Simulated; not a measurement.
## Single-point calculation of La$_{4}$NbGa$_{3}$O$_{12}$ (charge +2)

La$_{4}$NbGa$_{3}$O$_{12}$ (defect cell, 20 atoms in the cell, total charge +2), computed with DFT, PBEsol, PAW, plane waves.

Figures and captions count atoms from 1; the log counts them from 0 in places.

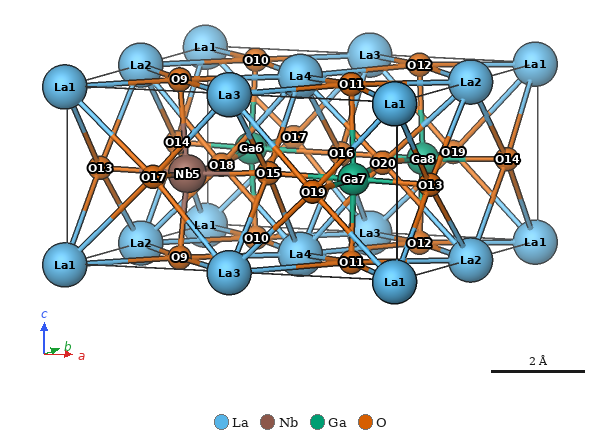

The structure as given in the input (ball-and-stick view of the cell of the calculation, seen slightly off an axis; atoms are numbered from 1 in the order of the input).

**Input**
```yaml
crystal:
  lattice:
    - [7.729308, 0.000000, 0.000000]
    - [0.000000, 7.729308, 0.000000]
    - [0.000000, 0.000000, 3.864654]
  atoms:
    - { symbol: La, position: [0.992294, 0.001012, 0.991088] }
    - { symbol: La, position: [0.010246, 0.499196, 0.004284] }
    - { symbol: La, position: [0.492743, 0.995877, 0.996031] }
    - { symbol: La, position: [0.493165, 0.500786, 0.987039] }
    - { symbol: Nb, position: [0.253993, 0.258802, 0.470956] }
    - { symbol: Ga, position: [0.236869, 0.750098, 0.503259] }
    - { symbol: Ga, position: [0.763949, 0.245503, 0.491928] }
    - { symbol: Ga, position: [0.756069, 0.756530, 0.492611] }
    - { symbol: O, position: [0.235034, 0.248635, 0.000899] }
    - { symbol: O, position: [0.247446, 0.761076, 0.999511] }
    - { symbol: O, position: [0.754841, 0.249520, 0.023538] }
    - { symbol: O, position: [0.740670, 0.767725, 0.016264] }
    - { symbol: O, position: [0.988374, 0.260086, 0.478338] }
    - { symbol: O, position: [0.015727, 0.744301, 0.516937] }
    - { symbol: O, position: [0.506688, 0.241360, 0.502487] }
    - { symbol: O, position: [0.513002, 0.742509, 0.502123] }
    - { symbol: O, position: [0.260077, 0.001057, 0.511556] }
    - { symbol: O, position: [0.256623, 0.494724, 0.469123] }
    - { symbol: O, position: [0.749456, 0.987310, 0.477962] }
    - { symbol: O, position: [0.743758, 0.498881, 0.526013] }
kpoints:
  mp_grid: { grid: [2, 2, 2], shift: [0.5, 0.5, 0.5] }
hamiltonian:
  xc: pbesol
total_charge: 2
scf:
  occupations: { method: fermi_dirac, width: 0.01 }
output:
  forces: true
  eigenvalues: true
  populations: true
  charged_corrections: { epsilon: 27 }
  write_density: true
  write_potential: true
  elf: true
  volumetric_format: npy
```

Launch command:
```bash
dft run in.yaml --threads 8 --pin off --max-ram 13300MiB --runs-dir r --events-out ev --progress --plain
```

**Output**
```
La: projections on atomic orbitals take those of the free atom [Kr 4d10] 4f0 5s2 5p6 5d1 6s2, of charge +0.00 (hamiltonian.pseudopotentials.projection_atoms); the dataset's partial waves leave at most 1.9e-5 of an orbital's norm unspanned inside its sphere
Pseudopotentials: kind: paw
Functional definition: PBEsol
  exchange = pbesol_x
  correlation = pbesol_c
Crystal: 20 atoms, lattice volume = 230.883 Å³
Basis set: ecut = 420 eV, 4553 PW (Γ), exchange–correlation on 108×108×54 points (8 copies of the dense FFT grid, shifted against one another)
Bands: 103, of which v1, the nominal top of the filled ones, is band 83 counted from 1 (82 counted from 0)
Symmetry: 1 space group operations
Space group: P1 (ITA 1), of the structure as read, at distance tolerance 6.1e-5 Å
k-points: 4 of 8 (time reversal used)
Non-local potential: La, projectors of the file, l = 0: 3, l = 1: 2, l = 2: 2, l = 3: 3
Non-local potential: Nb, projectors of the file, l = 0: 3, l = 1: 2, l = 2: 2, l = 3: 1
Non-local potential: Ga, projectors of the file, l = 0: 2, l = 1: 2, l = 2: 3, l = 3: 1
Non-local potential: O, projectors of the file, l = 0: 2, l = 1: 2, l = 2: 1
PAW form: soft (Blöchl's): semilocal exchange-correlation on the pseudo side does not see the compensation charge
PAW frozen core: La, regenerated for the run's functional, and the local potential with it (the file was generated under x = pbe(κ = 0.804, μ = 0.2195149727645171), c = pbe(β = 0.06672455060314922))
PAW frozen core: Nb, regenerated for the run's functional, and the local potential with it (the file was generated under x = pbe(κ = 0.804, μ = 0.2195149727645171), c = pbe(β = 0.06672455060314922))
PAW frozen core: Ga, regenerated for the run's functional, and the local potential with it (the file was generated under x = pbe(κ = 0.804, μ = 0.2195149727645171), c = pbe(β = 0.06672455060314922))
PAW frozen core: O, regenerated for the run's functional, and the local potential with it (the file was generated under x = pbe(κ = 0.804, μ = 0.2195149727645171), c = pbe(β = 0.06672455060314922))
PAW one-centre angular grid: La, 590 points (default); XC on 64 Gauss nodes
PAW one-centre angular grid: Nb, 590 points (default); XC on 64 Gauss nodes
PAW one-centre angular grid: Ga, 590 points (default); XC on 64 Gauss nodes
PAW one-centre angular grid: O, 110 points (default); XC on 64 Gauss nodes
Initial density: superposition of atomic densities (neutral atoms scaled as one to the charged cell's electrons: chi_scale 0, normalization atom), corrected by the library's trained network
Initial wavefunctions: pseudopotential atomic-orbital guess
Functional: x = pbesol(κ = 0.804, μ = 0.12345679012345678), c = pbesol(β = 0.046)
SCF iter   1: F=—  HF=-47152.609750 eV  |F-HF|=—  |Δ(HF+E_count)|=         —  Δρ=2.98e-2  dr2=2.96e0  ethr=1.77e-3  ⟨swp⟩=5.0  Hψ=1399  notcnv=0
preconditioner: auto → Resta (q_TF=auto, 2.582 Å⁻¹)  ε∞=5.2  [insulator: Δε(μ)=3.006 eV  Ē_g=15.267 eV  σ=0.010 eV  W_gap=1.00  n_scr=78 (ndim 8)  ℏωp=31.3 eV  f_vac=0.000  D(μ)=0.00/eV (n_scr^D=0)  ε∞_Penn≈5.2]
SCF iter   2: F=—  HF=-47151.851954 eV  |F-HF|=—  |Δ(HF+E_count)|=   7.58e-1  Δρ=1.20e-2  dr2=5.18e-1  ethr=1.77e-3  ⟨swp⟩=3.0  Hψ=714  notcnv=0  defer=64
SCF iter   3: F=—  HF=-47151.658994 eV  |F-HF|=—  |Δ(HF+E_count)|=   1.93e-1  Δρ=5.44e-3  dr2=1.19e-1  ethr=3.12e-4  ⟨swp⟩=3.0  Hψ=572  notcnv=0  defer=64
SCF iter   4: F=—  HF=-47151.626420 eV  |F-HF|=—  |Δ(HF+E_count)|=   3.26e-2  Δρ=2.03e-3  dr2=7.35e-3  ethr=7.17e-5  ⟨swp⟩=3.0  Hψ=710  notcnv=0  defer=64
SCF iter   5: F=—  HF=-47151.627893 eV  |F-HF|=—  |Δ(HF+E_count)|=   1.47e-3  Δρ=1.61e-3  dr2=5.24e-3  ethr=4.43e-6  ⟨swp⟩=3.0  Hψ=708  notcnv=0  defer=64
SCF iter   6: F=—  HF=-47151.626836 eV  |F-HF|=—  |Δ(HF+E_count)|=   1.06e-3  Δρ=2.65e-4  dr2=1.63e-4  ethr=3.16e-6  ⟨swp⟩=2.0  Hψ=656  notcnv=0  defer=64
SCF iter   7: F=—  HF=-47151.626793 eV  |F-HF|=—  |Δ(HF+E_count)|=   4.24e-5  Δρ=8.29e-5  dr2=1.47e-5  ethr=9.80e-8  ⟨swp⟩=2.0  Hψ=680  notcnv=0  defer=64
SCF iter   8: F=—  HF=-47151.626825 eV  |F-HF|=—  |Δ(HF+E_count)|=   3.17e-5  Δρ=7.92e-5  dr2=1.23e-5  ethr=8.84e-9  ⟨swp⟩=2.0  Hψ=676  notcnv=0  defer=64
SCF iter   9: F=—  HF=-47151.626823 eV  |F-HF|=—  |Δ(HF+E_count)|=   1.73e-6  Δρ=1.52e-5  dr2=4.92e-7  ethr=7.40e-9  ⟨swp⟩=2.0  Hψ=629  notcnv=0  defer=64
SCF iter  10: F=-47151.626823 eV  HF=-47151.626823 eV  |F-HF|=4.13e-8  |Δ(HF+E_count)|=   1.94e-8  Δρ=6.16e-6  dr2=7.78e-8  ethr=6.02e-11  ⟨swp⟩=20.5  Hψ=3807  notcnv=0
SCF 1 converged in 10 iterations: F = -47151.626823 eV  dr2 = 7.78e-8
  greatest PAW one-centre occupation: 0.998 electrons in one spin orbital (limit 2), on the Nb atom at site 4 (counted from 0), in its partial waves of l = 0
```

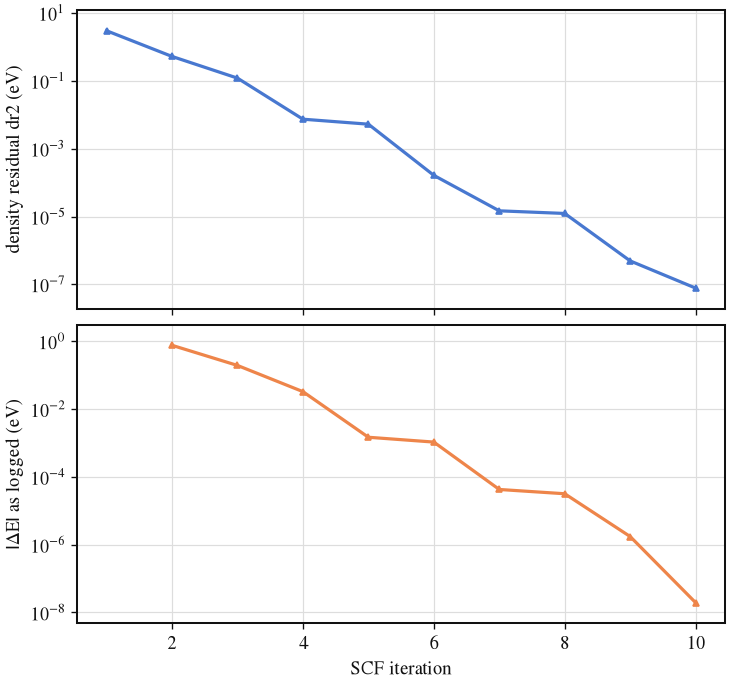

Convergence of the self-consistent field: density residual dr2 and size of the energy change against the SCF iteration. The residual falls at every step.

```
SCF converged after 10 iterations
Free energy (F): -47151.626823 eV
Harris-Foulkes:  -47151.626823 eV  (|F-HF|=4.13e-8)
Internal energy: -47151.626823 eV  (E = F + TS)
E sigma→0 (E₀):  -47151.626823 eV
Fermi energy:    13.807377 eV
--- Per-component energies (eV) ---
  E_band       = 223.108020
  E_kinetic    = 3603.518529
  E_local      = -10895.372813  (includes V_loc(G=0)·N_el)
  E_nonlocal   = 2388.663619
  E_hartree    = 4647.238337
  E_xc         = -1797.523524
  E_vxc        = -2086.340922  (∫ρ·V_xc dr)
  E_paw        = -32038.297130  (= ΣΔE_a)
  E_vpaw       = -2081.862028  (= ΣTr[D̂ρ^β])
  E_aug_tail   = 0.028896  (compensation charges beyond the density's cutoff)
  E_ewald      = -13063.761873
  E_core_change = 3.879135  (= ΣΔE_core)
  E_smearing   = -0.000000  (= −TS)
  E_closure    = 0.000000  (closes the sum)
  E_deformation_potential = 46.244350  (in the stress; not in F)
  Σ components = -47151.626823   (vs F -47151.626823, Δ=0.00e0)
--- Forces (eV/Å), atoms counted from 1 ---
  atom   1  La    -1.88975258    -1.68330828     0.00855992
  atom   2  La    -3.69761957     1.89961573    -0.40737224
  atom   3  La     2.37303880    -2.26865772    -0.04413974
  atom   4  La     4.00155817     2.61761668    -0.21481452
  atom   5  Nb    -0.28854726    -4.57289129     2.60965589
  atom   6  Ga     4.81635944     0.95989472    -0.38063688
  atom   7  Ga    -3.74427979     0.24745709     1.82206885
  atom   8  Ga    -0.16394674    -2.64803958     1.33477850
  atom   9  O      0.63982311     0.50513779    -2.58196999
  atom  10  O      0.19447018    -0.70135123     0.37029174
  atom  11  O     -0.10377833    -0.19798231    -2.73341231
  atom  12  O      0.90802099    -0.46219537    -1.91206040
  atom  13  O      5.56724479    -0.17764022     0.71113168
  atom  14  O     -3.86220751    -0.37110840    -0.10108919
  atom  15  O     -2.07784497     0.45558566     0.08653851
  atom  16  O     -3.28619723    -0.22765593     0.23697459
  atom  17  O     -0.60118480     1.33425844    -0.29604275
  atom  18  O     -0.05619079     1.78612856     0.71553217
  atom  19  O      0.81305020     3.61788747     0.78193185
  atom  20  O      0.45790586    -0.11281548    -0.00588285
  max |Σ_I F_I| component: 7.80e-5 eV/Å
--- Charged-cell corrections in eV (Makov–Payne, q = +2.000 e, ε = 27.000) ---
  F (periodic)     = -47151.626823  (uncorrected; the corrections below are reported, never added to it)
  E_corr1          = +0.404784  (monopole, q²α_M/2εL)
  F Makov-Payne    = -47151.222039  (F + E_corr1; no measured alignment; for a localised charge, not one spread in a band: unchecked)
--- Band table (eV) ---
  k-point 0: bands = ["-43.0006", "-19.6900", "-19.5491", "-19.2380", "-18.2534", "-18.0049", "-17.9846", "-17.6555", "-6.7358", "-6.4439", "-6.1176", "-5.5022", "-5.2507", "-5.0270", "-4.7194", "-4.4346", "-4.2055", "-3.8431", "-3.4624", "-3.3504", "-1.9952", "-1.9401", "-1.7930", "-1.6563", "-1.5556", "-1.5411", "-1.4501", "-1.3440", "-1.2470", "-1.0332", "-0.9805", "-0.9147", "0.1351", "0.1429", "0.2103", "0.2834", "0.4765", "0.5070", "0.5279", "0.6097", "0.6461", "0.8169", "1.1908", "1.1966", "1.2260", "1.5265", "1.6225", "5.4506", "5.8353", "6.2860", "6.6387", "6.9600", "7.0822", "7.3245", "7.6298", "7.7432", "8.5538", "8.7747", "9.1055", "9.2125", "9.3152", "9.3749", "9.4975", "9.7114", "9.9879", "10.2555", "10.2959", "10.4935", "10.5740", "10.7664", "10.8854", "11.0171", "11.1112", "11.3099", "11.4920", "11.5094", "11.6709", "11.7732", "12.1265", "12.4570", "12.5801", "12.6579", "12.8917", "14.7614", "14.9176", "15.1968", "16.1649", "16.2988", "16.3942", "16.4769", "16.5032", "16.5415", "16.5816", "16.6080", "16.6175", "16.6436", "16.6768", "16.6970", "16.7277", "16.7595", "16.8099", "16.8244", "16.8501"]
  k-point 1: bands = ["-43.0006", "-19.6900", "-19.5492", "-19.2380", "-18.2534", "-18.0050", "-17.9845", "-17.6555", "-6.7360", "-6.4390", "-6.1234", "-5.4997", "-5.2479", "-5.0567", "-4.6832", "-4.4266", "-4.2367", "-3.8315", "-3.4625", "-3.3393", "-2.0099", "-1.9456", "-1.7950", "-1.6487", "-1.5899", "-1.5258", "-1.4204", "-1.3658", "-1.2203", "-1.0635", "-0.9918", "-0.8827", "0.1352", "0.1408", "0.2109", "0.2882", "0.4762", "0.5035", "0.5305", "0.6101", "0.6428", "0.8185", "1.1884", "1.1995", "1.2262", "1.5242", "1.6220", "5.4160", "5.8410", "6.3183", "6.6157", "6.8828", "7.2180", "7.3694", "7.5932", "7.6898", "8.5521", "8.7712", "9.1412", "9.1827", "9.3164", "9.4556", "9.5312", "9.6851", "9.9694", "10.2218", "10.3100", "10.4807", "10.5755", "10.6785", "10.9469", "11.0297", "11.1113", "11.2244", "11.4360", "11.5706", "11.6451", "11.8248", "12.1742", "12.4398", "12.5740", "12.6983", "12.8584", "14.7272", "14.9359", "15.1945", "16.1362", "16.3212", "16.3925", "16.4838", "16.4939", "16.5522", "16.5883", "16.6011", "16.6311", "16.6497", "16.6772", "16.6894", "16.7267", "16.7487", "16.8151", "16.8235", "16.8391"]
  k-point 2: bands = ["-43.0006", "-19.6900", "-19.5492", "-19.2380", "-18.2533", "-18.0054", "-17.9842", "-17.6556", "-6.7355", "-6.4378", "-6.1219", "-5.5071", "-5.2358", "-5.0733", "-4.6834", "-4.4333", "-4.1942", "-3.8721", "-3.4722", "-3.3207", "-1.9903", "-1.9060", "-1.8040", "-1.7334", "-1.5664", "-1.4643", "-1.4143", "-1.3589", "-1.2987", "-1.0590", "-0.9710", "-0.8869", "0.1348", "0.1416", "0.2122", "0.2810", "0.4766", "0.5029", "0.5334", "0.6099", "0.6432", "0.8211", "1.1895", "1.1987", "1.2247", "1.5254", "1.6208", "5.4111", "5.8406", "6.2931", "6.6299", "6.9113", "7.1156", "7.3819", "7.5442", "7.8168", "8.5843", "8.7311", "9.1203", "9.2620", "9.3325", "9.4571", "9.5592", "9.7173", "9.9356", "10.1606", "10.3627", "10.4712", "10.5608", "10.7061", "10.8614", "11.0179", "11.1129", "11.1740", "11.4298", "11.5104", "11.6887", "11.8908", "12.2439", "12.4042", "12.5108", "12.7473", "12.8406", "14.7659", "14.9373", "15.1792", "16.1343", "16.3059", "16.3804", "16.4829", "16.5026", "16.5434", "16.5808", "16.6093", "16.6299", "16.6569", "16.6669", "16.7062", "16.7257", "16.7635", "16.7971", "16.8167", "16.8620"]
  k-point 3: bands = ["-43.0006", "-19.6900", "-19.5492", "-19.2380", "-18.2535", "-18.0053", "-17.9841", "-17.6555", "-6.7367", "-6.4439", "-6.1205", "-5.5030", "-5.2281", "-5.0617", "-4.6739", "-4.4396", "-4.2054", "-3.8967", "-3.4711", "-3.3060", "-2.0207", "-1.8932", "-1.7970", "-1.7368", "-1.5915", "-1.4968", "-1.4177", "-1.2993", "-1.2612", "-1.0610", "-0.9883", "-0.8919", "0.1355", "0.1423", "0.2101", "0.2856", "0.4741", "0.5103", "0.5261", "0.6104", "0.6415", "0.8152", "1.1891", "1.1999", "1.2244", "1.5261", "1.6262", "5.4393", "5.8263", "6.2909", "6.6609", "6.9761", "7.1658", "7.3905", "7.5219", "7.7038", "8.5890", "8.7292", "9.1220", "9.1627", "9.2424", "9.4007", "9.5326", "9.7060", "9.9127", "10.1855", "10.3838", "10.4745", "10.5536", "10.7709", "10.9091", "11.0189", "11.1480", "11.2616", "11.4881", "11.5432", "11.7121", "11.9170", "12.1644", "12.3333", "12.5767", "12.6829", "12.8858", "14.7242", "14.9305", "15.1907", "16.1629", "16.3034", "16.3969", "16.4893", "16.4967", "16.5348", "16.5921", "16.6073", "16.6438", "16.6522", "16.6728", "16.6873", "16.7111", "16.7609", "16.8067", "16.8233", "16.8513"]
--- Löwdin populations: 20 sites ---
  site symbol       q [e]
     0     La      9.7894
     1     La      9.7964
     2     La      9.8078
     3     La      9.8080
     4     Nb     11.5570
     5     Ga     12.1207
     6     Ga     12.1139
     7     Ga     12.1086
     8      O      6.4574
     9      O      6.5683
    10      O      6.5781
    11      O      6.5517
    12      O      6.5296
    13      O      6.5647
    14      O      6.4823
    15      O      6.5522
    16      O      6.5228
    17      O      6.4407
    18      O      6.5564
    19      O      6.5612
  spilling = 0.003210 (of n_electrons = 166.000000)
```

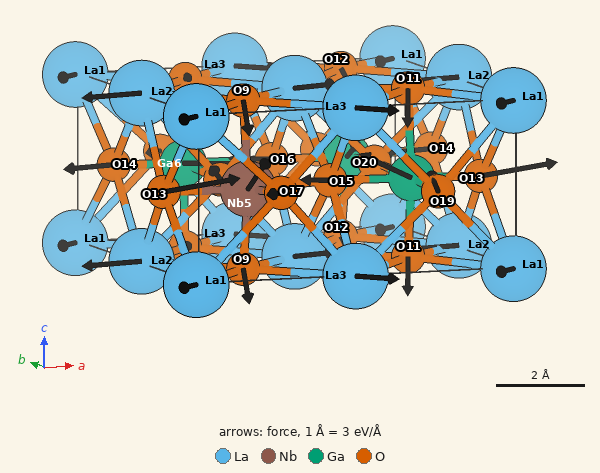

Forces on the atoms as black arrows (ball-and-stick view of the cell of the calculation, seen slightly off an axis; atoms are numbered from 1 in the order of the input). The largest act on O13 (5.62 eV/Å); Nb5 (5.27 eV/Å); Ga6 (4.93 eV/Å); La4 (4.79 eV/Å), among others. 

**Key numbers**

| quantity | value |
| --- | --- |
| outcome | converged |
| electrons treated | 166 |
| free energy | −47151.6268 eV |
| Fermi energy | 13.807 eV |
| largest force (length of the vector) | 5.615 eV/Å |
| hardware | 8 threads of Intel Xeon, 14 GiB of memory available, shared host |
| wall time | 2.5 s (CPU time 16 s) |
| peak memory | 0.91 GiB |

The k-point mesh is coarse for a cell of this size, so the results may not be converged.
